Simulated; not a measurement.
Single-point calculation of SiO$_{3}$

SiO$_{3}$ (I4/mmm, 4 atoms in the cell), computed with DFT, PBE, plane waves, PAW, no spin polarisation.

The structure was built on a prototype by a generator; it need not be a known phase. Some settings of this run were made unusual or wrong on purpose.

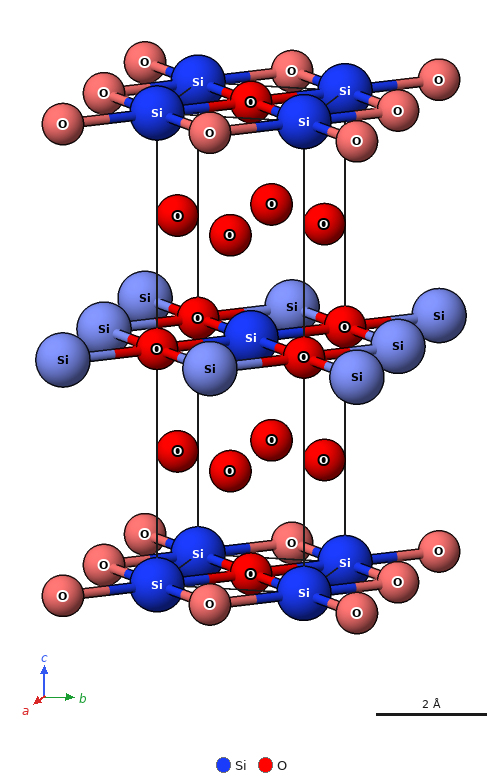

Figure 1. The structure as given in the input (ball-and-stick view of the cell 2 times as large as that of the calculation, set on its symmetry axes, seen slightly off an axis; neighbours outside the cell are drawn fainter).

**Input file**
```yaml
crystal:
  lattice:
    - [-1.3955116489, 1.3955116489, 4.4117780012]
    - [1.3955116489, -1.3955116489, 4.4117780012]
    - [1.3955116489, 1.3955116489, -4.4117780012]
  atoms:
    - { symbol: Si, position: [0.0, 0.0, 0.0] }
    - { symbol: O, position: [0.5, 0.5, 0.0] }
    - { symbol: O, position: [0.25, 0.75, 0.5] }
    - { symbol: O, position: [0.75, 0.25, 0.5] }
basis:
  ecutwfc: 420
kpoints:
  mp_grid: { grid: [22, 22, 22] }
hamiltonian:
  xc: pbe
scf:
  occupations: { method: methfessel_paxton, width: 2.0 }
  max_iter: 100
output:
  forces: true
  eigenvalues: true
  stress: true
```

Launched with:
```bash
dft run input.yaml --threads 1 --pin off --max-ram 2560MiB --backend cpu --events-out ev --progress --plain --runs-dir out
```

**Output**
```
basis.fft_grid_basis auto: the FFT boxes are laid along the combinations [[1, 0, 1], [0, 1, 1], [0, 0, 1]] of the cell's own vectors, 2.791, 2.791 and 4.833 Å long. The dense box has 20×20×36 points. Along the cell's own vectors, as sized, it would have 36×36×36, 3.24 times as many. Of the 16 symmetry operations that the crystal satisfies within crystal.symmetry.tolerance (time reversal apart; of a slab, those that keep its plane) the dense box along the cell's own vectors carries 16, and the one as laid loses 12 of those. basis.fft_grid_basis: typed keeps the cell's own vectors: state it where this run's energies or levels are differenced outside the engine with another run's, or held beside a run that keeps those vectors.
band count auto-derived: 18 (N_el = 22.0; filled up to band 11; 15 by the electrons, moments and atoms)
Engine: dft, x86_64-unknown-linux-gnu
Pseudopotentials: kind: paw
Pseudopotential: Si, paw, valence charge 4, recommended cutoff 420 eV (normal), Si.paw
Pseudopotential: O, paw, valence charge 6, recommended cutoff 420 eV (normal), O.paw
Functional definition: PBE
  parameter kappa = 0.804
  parameter beta = 0.06672455060314922
  exchange = pbe_x(kappa = kappa, mu = beta*pi^2/3)
  correlation = pbe_c(beta = beta)
Crystal: 4 atoms, lattice volume = 34.367 Å³
Basis set: ecut = 420 eV, 683 PW (Γ), FFT grids on a1+a3, a2+a3, a3, exchange–correlation on 40×40×72 points (8 copies of the dense FFT grid, shifted against one another)
Bands: 18, of which v1, the nominal top of the filled ones, is band 11 counted from 1 (10 counted from 0)
Symmetry: 16 space group operations
Space group: I4/mmm (ITA 139), of the structure as read, at distance tolerance 3.3e-5 Å
k-points: 834 of 10648
Non-local potential: Si, projectors of the file, l = 0: 2, l = 1: 2, l = 2: 2
Non-local potential: O, projectors of the file, l = 0: 2, l = 1: 2, l = 2: 1
PAW form: soft (Blöchl's): semilocal exchange-correlation on the pseudo side does not see the compensation charge
PAW one-centre angular grid: Si, 110 points (default); XC on 64 Gauss nodes
PAW one-centre angular grid: O, 110 points (default); XC on 64 Gauss nodes
Initial density: superposition of atomic densities (neutral atoms: chi_scale 0, normalization atom), corrected by the library's trained network
Initial wavefunctions: pseudopotential atomic-orbital guess
Functional: x = pbe(κ = 0.804, μ = 0.2195149727645171), c = pbe(β = 0.06672455060314922)
SCF iter   1: F=—  HF=-2329.410207 eV  |F-HF|=—  |Δ(HF+E_count)|=         —  Δρ=2.84e-2  dr2=4.04e-1  ethr=1.77e-3  ⟨swp⟩=4.7  Hψ=74246  notcnv=0
preconditioner: auto → Kerker (q_TF=auto, 2.533 Å⁻¹)  [metal: Δε(μ)=0.011 eV  Ē_g=15.069 eV  σ=2.000 eV  W_gap=0.00  n_scr=10 (ndim 8)  ℏωp=29.7 eV  f_vac=0.000  D(μ)=1.43/eV (n_scr^D=10)]
SCF iter   2: F=—  HF=-2329.369249 eV  |F-HF|=—  |Δ(HF+E_count)|=   4.10e-2  S|Δr|=    0.00e0  Δρ=1.33e-2  dr2=1.23e-1  ethr=1.77e-3  ⟨swp⟩=1.0  Hψ=21684  notcnv=0
SCF iter   3: F=—  HF=-2329.350629 eV  |F-HF|=—  |Δ(HF+E_count)|=   1.86e-2  S|Δr|=    0.00e0  Δρ=2.58e-3  dr2=4.70e-3  ethr=5.57e-4  ⟨swp⟩=1.0  Hψ=15012  notcnv=0
SCF iter   4: F=—  HF=-2329.349155 eV  |F-HF|=—  |Δ(HF+E_count)|=   1.47e-3  S|Δr|=    0.00e0  Δρ=5.77e-4  dr2=1.85e-4  ethr=2.14e-5  ⟨swp⟩=1.1  Hψ=21615  notcnv=0
SCF iter   5: F=—  HF=-2329.349144 eV  |F-HF|=—  |Δ(HF+E_count)|=   1.08e-5  S|Δr|=    0.00e0  Δρ=1.86e-4  dr2=1.19e-5  ethr=8.41e-7  ⟨swp⟩=2.5  Hψ=21718  notcnv=0
SCF iter   6: F=—  HF=-2329.349135 eV  |F-HF|=—  |Δ(HF+E_count)|=   8.59e-6  S|Δr|=    0.00e0  Δρ=3.72e-5  dr2=4.33e-7  ethr=5.43e-8  ⟨swp⟩=2.0  Hψ=24470  notcnv=0
SCF iter   7: F=-2329.349136 eV  HF=-2329.349136 eV  |F-HF|=6.25e-9  |Δ(HF+E_count)|=   1.27e-7  S|Δr|=    0.00e0  Δρ=6.53e-6  dr2=1.49e-8  ethr=4.55e-10  ⟨swp⟩=5.1  Hψ=66070  notcnv=0
SCF 1 converged in 7 iterations: F = -2329.349136 eV  dr2 = 1.49e-8
  greatest PAW one-centre occupation: 0.898 electrons in one spin orbital (limit 2), on the O atom at site 3 (counted from 0), in its partial waves of l = 0
SCF converged after 7 iterations
Stability not checked: this state was not tested for a lower state beside it, because cold or Methfessel-Paxton smearing, or corrected tetrahedra, fill the levels in a way that the test cannot read (fill_not_monotonic; see scf.lower_state_search)
Free energy (F): -2329.349136 eV
Harris-Foulkes:  -2329.349136 eV  (|F-HF|=6.25e-9)
Internal energy: -2329.512264 eV  (E = F + TS)
E sigma→0 (E₀):  -2329.389918 eV
Entropy (-TS):   0.163129 eV (40.782 meV/atom)
Fermi energy:    9.401759 eV
--- Per-component energies (eV) ---
  E_band       = 19.591081
  E_kinetic    = 556.541072
  E_local      = -879.156516  (includes V_loc(G=0)·N_el)
  E_nonlocal   = 168.244800
  E_hartree    = 302.155200
  E_xc         = -274.322553
  E_vxc        = -326.472133  (∫ρ·V_xc dr)
  E_paw        = -981.773298  (= ΣΔE_a)
  E_vpaw       = -103.884724  (= ΣTr[D̂ρ^β])
  E_aug_tail   = 0.006805  (compensation charges beyond the density's cutoff)
  E_ewald      = -1221.207774
  E_smearing   = 0.163129  (= −TS)
  E_closure    = 0.000000  (closes the sum)
  Σ components = -2329.349136   (vs F -2329.349136, Δ=0.00e0)
--- Forces (eV/Å), atoms counted from 1 ---
  atom   1  Si    -0.00000000     0.00000000     0.00000000
  atom   2  O      0.00000000     0.00000000     0.00000000
  atom   3  O      0.00000000     0.00000000     0.00000000
  atom   4  O     -0.00000000     0.00000000     0.00000000
  max |Σ_I F_I| component: 2.43e-17 eV/Å
--- Stress (GPa, compression-positive) ---
       -0.746311       0.000000      -0.000000
        0.000000      -0.746311      -0.000000
        0.000000       0.000000       1.569077
  P = ⅓ Tr σ = 0.0255 GPa (0.255 kbar)
--- Band table (eV; the first three rows and the last of 834) ---
  k-point 0: bands = ["-12.9669", "-10.7349", "-4.7046", "0.8811", "3.4392", "3.4392", "4.6516", "4.6516", "6.1327", "7.6027", "8.5967", "11.3278", "11.3278", "15.1160", "16.1226", "20.3325", "20.3325", "22.0975"]
  k-point 1: bands = ["-12.9196", "-10.6959", "-4.8055", "0.9404", "3.0981", "3.3169", "4.5688", "4.8249", "6.5390", "7.6107", "8.5940", "11.1164", "11.3477", "15.0829", "16.2245", "19.7461", "20.4770", "22.2892"]
  k-point 2: bands = ["-12.7798", "-10.5803", "-5.0830", "1.1174", "2.4085", "2.9821", "4.3376", "5.3190", "7.4083", "7.6274", "8.5727", "10.5200", "11.4036", "14.9879", "16.5018", "18.4870", "20.9246", "22.6315"]
  k-point 833: bands = ["-12.3752", "-11.5869", "-4.7156", "2.7546", "3.1818", "3.1818", "4.0905", "4.9999", "4.9999", "8.5369", "8.8911", "11.3341", "11.3341", "13.5593", "15.3463", "20.6788", "20.6788", "22.7153"]
```

**Outcome**

- outcome: converged
- space group (tolerance 0.01 Å): I4/mmm (139)
- electrons treated: 22
- free energy: −2329.3491 eV
- Fermi energy: 9.402 eV
- gap on the k-point mesh: none (metallic)
- pressure: 0.03 GPa
- largest force (length of the vector): under 0.001 eV/Å
- hardware: 1 thread of Intel Xeon (Granite Rapids), 192 GiB of memory available, shared host
- wall time: 12 s
- peak memory: 0.67 GiB

A setting was made wrong on purpose: a smearing of electronvolts (`scf.occupations`). So wide a smearing fills empty bands and washes out gaps and moments. The run converged all the same; its numbers are those of the faulty input and shouldn't be used.
